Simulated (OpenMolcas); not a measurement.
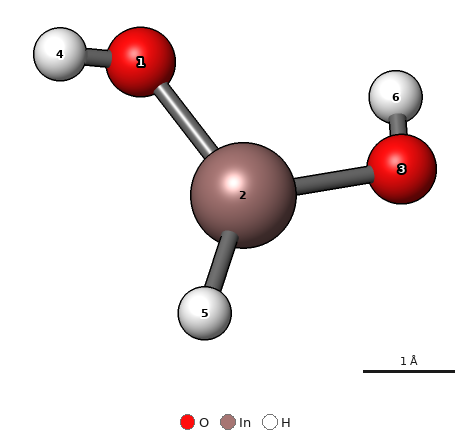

The input geometry (ball-and-stick view, seen at a tilt; atoms are numbered from 1 in the order of the input). Sticks mark near contacts.

**Single-point calculation of InH$_{3}$O$_{2}$ (part 1 of 4)**

- system: InH$_{3}$O$_{2}$, SMILES [OH][InH][OH]
- method: CPF/ANO-RCC-MB, RHF, sfX2C, in an applied electric field (OpenMolcas 26.06)

The geometry comes from this level: GFN2-xTB.

### The program's output
```
--- Start Module: gateway ---

                                              &GATEWAY

                       available to each process: 1.9 GB of memory, 1 thread

++    Symmetry information:
      ---------------------

                    Character Table for C1

                             E
                    a        1  x, y, xy, Rz, z, xz, Ry, yz, Rx, I
--

++    Basis set information:
      ----------------------

      Basis set label: O.ANO-RCC...2S1P.

      Electronic valence basis set:
      ------------------
      Associated Effective Charge   8.000000 au
      Associated Actual Charge      8.000000 au
      Nuclear Model: Point charge

      Shell  nPrim  nBasis  Cartesian Spherical Contaminant
         s      14       2        X
         p       9       1        X

      Basis set label: IN.ANO-RCC...5S4P2D.

      Electronic valence basis set:
      ------------------
      Associated Effective Charge  49.000000 au
      Associated Actual Charge     49.000000 au
      Nuclear Model: Point charge

      Shell  nPrim  nBasis  Cartesian Spherical Contaminant
         s      22       5        X
         p      19       4        X
         d      13       2                 X

      Basis set label: O.ANO-RCC...2S1P.

      Electronic valence basis set:
      ------------------
      Associated Effective Charge   8.000000 au
      Associated Actual Charge      8.000000 au
      Nuclear Model: Point charge

      Shell  nPrim  nBasis  Cartesian Spherical Contaminant
         s      14       2        X
         p       9       1        X

      Basis set label: H.ANO-RCC...1S.

      Electronic valence basis set:
      ------------------
      Associated Effective Charge   1.000000 au
      Associated Actual Charge      1.000000 au
      Nuclear Model: Point charge

      Shell  nPrim  nBasis  Cartesian Spherical Contaminant
         s       8       1        X
--

++    Molecular structure info:
      -------------------------

                    ************************************************
                    **** Cartesian Coordinates / bohr, angstrom ****
                    ************************************************

     Center  Label                x              y              z                     x              y              z
        1      O1              -1.851195      -1.981907       0.704736             -0.979610      -1.048780       0.372930
        2      IN2              0.023055       0.757705      -0.864871              0.012200       0.400960      -0.457670
        3      O3               3.003814       1.318084       1.159933              1.589550       0.697500       0.613810
        4      H4              -3.320816      -2.652155      -0.095979             -1.757300      -1.403460      -0.050790
        5      H5              -0.762693       2.391335      -3.461751             -0.403600       1.265440      -1.831880
        6      H6               2.907835       0.166938       2.557933              1.538760       0.088340       1.353600

                    ***************************************
                    *    InterNuclear Distances / bohr    *
                    ***************************************

               1 O1            2 IN2           3 O3            4 H4            5 H5            6 H6
    1 O1       0.000000
    2 IN2      3.671777        0.000000
    3 O3       5.887975        3.646750        0.000000
    4 H4       1.802821        4.837335        7.572388        0.000000
    5 H5       6.137564        3.167008        6.057922        6.580973        0.000000
    6 H6       5.540780        4.515147        1.813492        7.333937        7.393059        0.000000

                    *******************************************
                    *    InterNuclear Distances / angstrom    *
                    *******************************************

               1 O1            2 IN2           3 O3            4 H4            5 H5            6 H6
    1 O1       0.000000
    2 IN2      1.943021        0.000000
    3 O3       3.115782        1.929777        0.000000
    4 H4       0.954012        2.559807        4.007135        0.000000
    5 H5       3.247859        1.675908        3.205714        3.482501        0.000000
    6 H6       2.932054        2.389313        0.959659        3.880952        3.912238        0.000000
--

            Nuclear Potential Energy            275.97359620 au

--- Stop Module: gateway /rc=_RC_ALL_IS_WELL_ ---

--- Start Module: seward ---

                                              &SEWARD

                       available to each process: 1.9 GB of memory, 1 thread

 ###############################################################################
 ###    WARNING:  EXPERT option is ON!                                       ###
 ###############################################################################
               SEWARD will generate:
                  Multipole Moment integrals up to order  2
                  Kinetic Energy integrals
                  Nuclear Attraction integrals (point charge)
                  One-Electron Hamiltonian integrals
                  Velocity integrals
                  Relativistic X2C integrals
                  Orbital angular momentum around (  0.1327   0.5093  -0.4707 )
                  Velocity quadrupole around (  0.1327   0.5093  -0.4707 )
                  Atomic mean-field integrals
                  Two-Electron Repulsion integrals

                   Integrals are discarded if absolute value <: 1.00E-14
                   Integral cutoff threshold is set to       <: 1.00E-16

            Nuclear Potential Energy            275.97359620 au

      Basis set specifications :
      Symmetry species         a
      Basis functions           40

--- Stop Module: seward /rc=_RC_ALL_IS_WELL_ ---
--- Module seward spent 7 seconds ---

--- Start Module: ffpt ---

                                               &FFPT

                       available to each process: 1.9 GB of memory, 1 thread

      Header of the ONEINT file:
      --------------------------

      Cartesian coordinates in angstrom:
      -----------------------------------------------------
      No.  Label        X            Y            Z
      -----------------------------------------------------
       1   O1        -0.97961000  -1.04878000   0.37293000
       2   IN2        0.01220000   0.40096000  -0.45767000
       3   O3         1.58955000   0.69750000   0.61381000
       4   H4        -1.75730000  -1.40346000  -0.05079000
       5   H5        -0.40360000   1.26544000  -1.83188000
       6   H6         1.53876000   0.08834000   1.35360000
      -----------------------------------------------------
      Nuclear repulsion energy =  275.97359620

      The following tasks will be executed:
      -------------------------------------

      FFPT    DIPO    COMP    COMP0   Z= 0.005000

--- Stop Module: ffpt /rc=_RC_ALL_IS_WELL_ ---

--- Start Module: scf ---

                                                &SCF

                       available to each process: 1.9 GB of memory, 1 thread

++    Input section:
      --------------

      Header of the integral files:

      Cartesian coordinates in angstrom:
      -----------------------------------------------------
      No.  Label        X            Y            Z
      -----------------------------------------------------
       1   O1        -0.97961000  -1.04878000   0.37293000
       2   IN2        0.01220000   0.40096000  -0.45767000
       3   O3         1.58955000   0.69750000   0.61381000
       4   H4        -1.75730000  -1.40346000  -0.05079000
       5   H5        -0.40360000   1.26544000  -1.83188000
       6   H6         1.53876000   0.08834000   1.35360000
      -----------------------------------------------------
      Nuclear repulsion energy =  275.99131364
--

++    Orbital specifications:
      -----------------------

      Symmetry species               1
                                     a
      Frozen orbitals                0
      Occupied orbitals             34
      Secondary orbitals             6
      Deleted orbitals               0
      Total number of orbitals      40
      Number of basis functions     40
--

      Molecular charge                           0.000

++    Optimization specifications:
      ----------------------------

      SCF Algorithm: Conventional
      Minimized density differences are used
      Number of density matrices in core                 5
      Maximum number of NDDO SCF iterations            400
      Maximum number of HF SCF iterations              400
      Threshold for SCF energy change             1.00E-09
      Threshold for density matrix                1.00E-04
      Threshold for Fock matrix                   1.50E-04
      Threshold for linear dependence             1.00E-09
      Threshold at which DIIS is turned on        1.50E-01
      Maximum depth in the DIIS procedure                5
      Maximum depth in the BFGS Hessian update          30
      Threshold at which QNR/C2DIIS is turned on  7.50E-02
      Threshold for Norm(delta) (QNR/C2DIIS)      1.00E-03
      All orbitals punched on: SCFORB
--

      Input vectors read from INPORB
      Orbital file label: *Guess orbitals

++ Convergence information
                                   SCF        iterations: Energy and convergence statistics

Iter     Tot. SCF        One-elec.       Two-elec.     Energy      Max Dij or  Max Fij      DNorm      TNorm      AccCon     Time
         Energy          Energy          Energy        Change      Delta Norm                                                in Sec.

 The total and one-electron energies are shifted by a value of      6000. a.u.

   1   -29.467504070 -2849.772099368  2544.313281657   0.00E+00    2.13E-01*   1.03E-01*    1.16E+01   5.40E+02   None         0.
   2   -29.617341321 -2849.605889073  2543.997234111  -1.50E-01*   7.13E-02*   3.30E-02*    1.52E+00   5.40E+02   EDIIS        0.
   3   -29.628319898 -2850.280142107  2544.660508569  -1.10E-02*   2.54E-02*   9.50E-03*    3.49E-01   5.40E+02   c2DIIS       0.
   4   -29.629605800 -2850.192674426  2544.571754986  -1.29E-03*   1.07E-02*   4.24E-03*    9.09E-02   5.40E+02   QNRc2DIIS    0.
   5   -29.629788385 -2850.290185944  2544.669083919  -1.83E-04*   5.00E-03*   1.38E-03*    1.62E-02   5.40E+02   QNRc2DIIS    0.
   6   -29.629825612 -2850.299389950  2544.678250697  -3.72E-05*   2.04E-03*   4.02E-04*    4.71E-03   5.40E+02   QNRc2DIIS    0.
   7   -29.629829146 -2850.301860917  2544.680718131  -3.53E-06*   3.68E-04    8.25E-05     1.43E-03   5.40E+02   QNRc2DIIS    0.
   8   -29.629829273 -2850.302833728  2544.681690814  -1.28E-07*   8.91E-05    3.42E-05     4.72E-04   5.40E+02   QNRc2DIIS    0.
   9   -29.629829290 -2850.302603266  2544.681460335  -1.66E-08*   3.25E-05    5.92E-06     7.08E-05   5.40E+02   QNRc2DIIS    0.
  10   -29.629829291 -2850.302591115  2544.681448184  -9.72E-10    2.57E-06    7.27E-07     7.95E-05   5.40E+02   QNRc2DIIS    0.

       Convergence after  10 Iterations
--

 *****************************************************************************************************************************
 *                                             SCF/KS-DFT Program, Final results                                             *
 *                                                       Final Results                                                       *
 *****************************************************************************************************************************

::    Total SCF energy                              -6029.6298292908
      One-electron energy                           -8850.3025911155
      Two-electron energy                            2544.6814481840
      Nuclear repulsion energy                        275.9913136407
      Kinetic energy (interpolated)                  6896.6807431680
      Virial theorem                                    0.8742799694
      Total spin, S(S+1)                                0.0000000000
      Total spin, S                                     0.0000000000
      Max non-diagonal density matrix element           0.0000020833
      Max non-diagonal Fock matrix element              0.0000003390

      All orbitals with orbital energies smaller than  E(LUMO)+0.5 are printed

++    Molecular orbitals:
      -------------------

      Title: SCF orbitals

      Molecular orbitals for symmetry species 1: a

      Basis set list:
        1 O1     1s                 11 IN2    2px                21 IN2    4pz                31 IN2    3d2+
        2 O1     2s                 12 IN2    3px                22 IN2    5pz                32 IN2    4d2+
        3 O1     2px                13 IN2    4px                23 IN2    3d2-               33 O3     1s
        4 O1     2py                14 IN2    5px                24 IN2    4d2-               34 O3     2s
        5 O1     2pz                15 IN2    2py                25 IN2    3d1-               35 O3     2px
        6 IN2    1s                 16 IN2    3py                26 IN2    4d1-               36 O3     2py
        7 IN2    2s                 17 IN2    4py                27 IN2    3d0                37 O3     2pz
        8 IN2    3s                 18 IN2    5py                28 IN2    4d0                38 H4     1s
        9 IN2    4s                 19 IN2    2pz                29 IN2    3d1+               39 H5     1s
       10 IN2    5s                 20 IN2    3pz                30 IN2    4d1+               40 H6     1s

  Index Energy  Occupation Coefficients ...

    1-1031.9916    2.0000          6 IN2    1s     ( 1.000),

    2 -157.9484    2.0000          7 IN2    2s     ( 1.000),

    3 -141.6033    2.0000         11 IN2    2px    (-0.501),    15 IN2    2py    ( 0.657),    19 IN2    2pz    ( 0.564),

    4 -141.6019    2.0000         11 IN2    2px    ( 0.802),    15 IN2    2py    ( 0.597),

    5 -141.6017    2.0000         15 IN2    2py    (-0.461),    19 IN2    2pz    ( 0.826),

    6  -31.4937    2.0000          8 IN2    3s     ( 1.000),

    7  -25.9979    2.0000         12 IN2    3px    (-0.500),    16 IN2    3py    ( 0.656),    20 IN2    3pz    ( 0.565),

    8  -25.9933    2.0000         12 IN2    3px    ( 0.809),    16 IN2    3py    ( 0.587),

    9  -25.9930    2.0000         16 IN2    3py    (-0.474),    20 IN2    3pz    ( 0.824),

   10  -20.4217    2.0000         33 O3     1s     ( 1.000),

   11  -20.4115    2.0000          1 O1     1s     ( 1.000),

   12  -17.4457    2.0000         23 IN2    3d2-   ( 0.609),    25 IN2    3d1-   (-0.611),    29 IN2    3d1+   ( 0.476),

   13  -17.4449    2.0000         29 IN2    3d1+   ( 0.441),    31 IN2    3d2+   (-0.792),

   14  -17.4444    2.0000         23 IN2    3d2-   ( 0.445),    27 IN2    3d0    ( 0.807),

   15  -17.4410    2.0000         23 IN2    3d2-   (-0.519),    27 IN2    3d0    ( 0.403),    29 IN2    3d1+   ( 0.692),

   16  -17.4409    2.0000         23 IN2    3d2-   ( 0.330),    25 IN2    3d1-   ( 0.647),    27 IN2    3d0    (-0.431),    31 IN2    3d2+   ( 0.490),

   17   -5.4072    2.0000          9 IN2    4s     ( 1.000),

   18   -3.6859    2.0000         13 IN2    4px    (-0.479),    17 IN2    4py    ( 0.650),    21 IN2    4pz    ( 0.590),

   19   -3.6838    2.0000         13 IN2    4px    ( 0.443),    17 IN2    4py    (-0.402),    21 IN2    4pz    ( 0.801),

   20   -3.6814    2.0000         13 IN2    4px    ( 0.758),    17 IN2    4py    ( 0.645),

   21   -1.2924    2.0000         34 O3     2s     ( 0.808),

   22   -1.2825    2.0000          2 O1     2s     ( 0.816),

   23   -1.1206    2.0000         26 IN2    4d1-   ( 0.759),    28 IN2    4d0    (-0.485),

   24   -1.1162    2.0000         24 IN2    4d2-   ( 0.482),    26 IN2    4d1-   ( 0.391),    28 IN2    4d0    ( 0.756),

   25   -1.1149    2.0000         30 IN2    4d1+   (-0.500),    32 IN2    4d2+   ( 0.787),

   26   -1.1058    2.0000         24 IN2    4d2-   ( 0.771),

   27   -1.0928    2.0000         26 IN2    4d1-   ( 0.337),    30 IN2    4d1+   ( 0.669),    32 IN2    4d2+   ( 0.438),

   28   -0.6370    2.0000          3 O1     2px    (-0.396),     4 O1     2py    (-0.289),    10 IN2    5s     (-0.418),    37 O3     2pz    ( 0.307),
                                  38 H4     1s     ( 0.320),    40 H6     1s     ( 0.237),

   29   -0.5976    2.0000          3 O1     2px    (-0.331),    34 O3     2s     ( 0.291),    36 O3     2py    ( 0.347),    37 O3     2pz    (-0.418),
                                  38 H4     1s     ( 0.268),    40 H6     1s     (-0.354),

   30   -0.5327    2.0000          2 O1     2s     (-0.273),     5 O1     2pz    (-0.468),    10 IN2    5s     ( 0.294),    36 O3     2py    (-0.258),
                                  39 H5     1s     ( 0.308),

   31   -0.4822    2.0000          3 O1     2px    (-0.353),     4 O1     2py    ( 0.425),     5 O1     2pz    ( 0.346),    35 O3     2px    (-0.250),
                                  36 O3     2py    ( 0.487),    37 O3     2pz    ( 0.373),

   32   -0.4620    2.0000         35 O3     2px    ( 0.819),

   33   -0.4578    2.0000          3 O1     2px    ( 0.433),     4 O1     2py    (-0.411),     5 O1     2pz    (-0.393),    36 O3     2py    ( 0.546),
                                  37 O3     2pz    ( 0.409),

   34   -0.4420    2.0000          4 O1     2py    (-0.458),     5 O1     2pz    ( 0.562),    39 H5     1s     ( 0.469),

   35    0.0580    0.0000         14 IN2    5px    (-0.506),    18 IN2    5py    ( 0.671),    22 IN2    5pz    ( 0.581),

   36    0.1534    0.0000         10 IN2    5s     ( 1.057),

   37    0.2053    0.0000         14 IN2    5px    ( 0.946),    18 IN2    5py    ( 0.590),    34 O3     2s     (-0.550),

   38    0.3754    0.0000         18 IN2    5py    (-0.644),    22 IN2    5pz    ( 1.010),    39 H5     1s     ( 1.139),

--

++    Molecular charges:
      ------------------

      Mulliken charges per centre and basis function type
      ---------------------------------------------------
```

Cost: the OpenMolcas run behind this (6 atoms in its input) took 9.6 s of wall time on one thread of Intel Xeon Platinum 8259CL (Skylake/Cascade Lake). The command was `pymolcas test.inp > test.log`. The host was shared with other jobs, which can slow a run.
